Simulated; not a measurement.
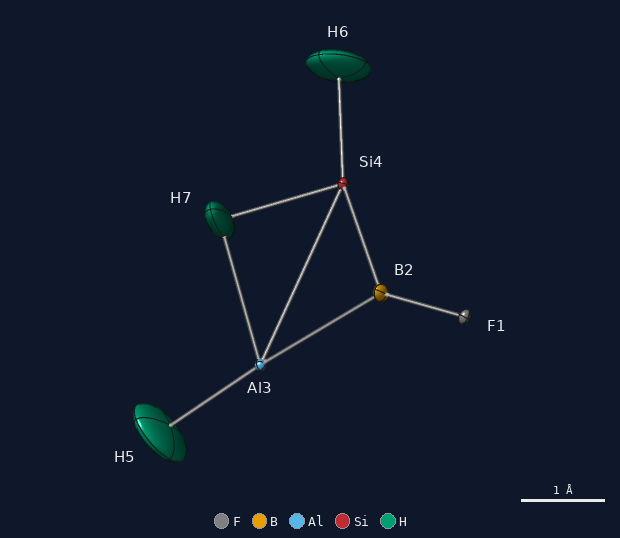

Displacement ellipsoids at the 50 % level, from the internal vibrations of the free molecule (harmonic, no overall translation or rotation; no half-axis is drawn under 0.075 Å). Vibrations computed with RKS PBE0-D4/def2-TZVP. Temperature: 600 K.

**Which atom has the largest mean-square displacement?**

H6, with U_eq = 0.0611 Å².

**Does H6 move more along its bond or across it?**

Across it: the root-mean-square amplitude is 0.101 Å along the bond and up to 0.345 Å across, since bending and torsion are softer than stretching.

List U_eq and the three principal root-mean-square amplitudes for each kind of atom.

| atom | U_eq (Å²) | rms amplitudes (Å) |
| --- | --- | --- |
| F1 | 0.0026 | 0.031, 0.052, 0.064 |
| B2 | 0.0056 | 0.052, 0.069, 0.097 |
| Al3 | 0.0019 | 0.021, 0.049, 0.052 |
| Si4 | 0.0017 | 0.021, 0.046, 0.050 |
| H5 | 0.0606 | 0.105, 0.267, 0.316 |
| H6 | 0.0611 | 0.100, 0.234, 0.345 |
| H7 | 0.0582 | 0.100, 0.133, 0.383 |

The PBE0-D4/def2-TZVP vibrational analysis behind this (7 atoms in its input) needed 84 s (wall time) on 2 threads of Arm Neoverse V1. The command was `dft run in.yaml --threads 2 --pin off --events-out ev --progress --plain --max-ram 4352MiB`. The host was shared with other jobs. The program was a development build.
